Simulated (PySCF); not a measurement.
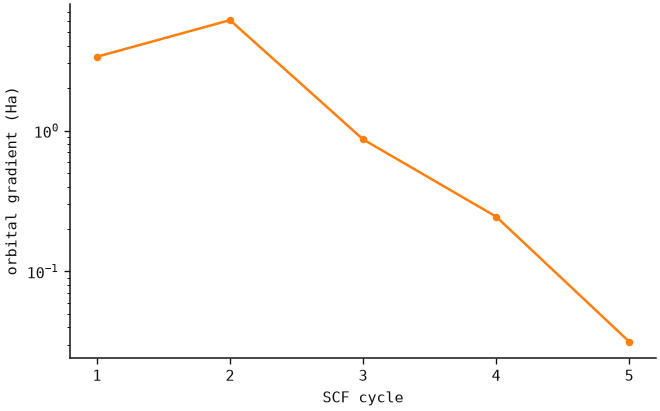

The plot shows the SCF cycles of a calculation: orbital gradient.

ErH$_{4}$O$_{2}$ (charge +3), run with PySCF.

```
mol = gto.M(atom='''
Er     1.09847     0.24220    -0.01029
O     -0.15656     0.03582     1.76694
H      0.04639     0.31610     2.70383
H     -1.06368    -0.36876     1.85436
O     -0.16989    -0.07219    -1.76424
H     -0.00374    -0.65887    -2.55494
H     -1.03946     0.35742    -1.99565''',
    basis={'Er': 'lcecp-1-SVP', 'O': 'def2-SVP', 'H': 'def2-SVP'},
    ecp={'Er': 'lcecp-1-SVP'},
    charge=3, spin=0)
mf = dft.RKS(mol, xc='R2SCAN')
mf.grids.atom_grid = (50, 194)  # f atoms: at least (60, 302), unpruned
mf = mf.density_fit()  # Er AutoAux, O def2-universal-JKFIT, H def2-universal-JKFIT
mf.conv_tol = 1e-08; mf.max_cycle = 5
mf.kernel(dm0)
```

Command:
```bash
OMP_NUM_THREADS=2 python run.py
```

### How did this run end?

Not converged after 5 cycles. The orbital gradient is still falling at the last step (down to 0.03).

### What is the orbital gradient at the start and at the end?

It starts near 3 and ends near 0.03 Ha.

Timing: the PySCF run behind this (7 atoms in its input) lasted 2.3 s of wall time on 2 threads of Intel Xeon Platinum 8175M (Skylake/Cascade Lake). The host was shared with other jobs, which can slow a run.
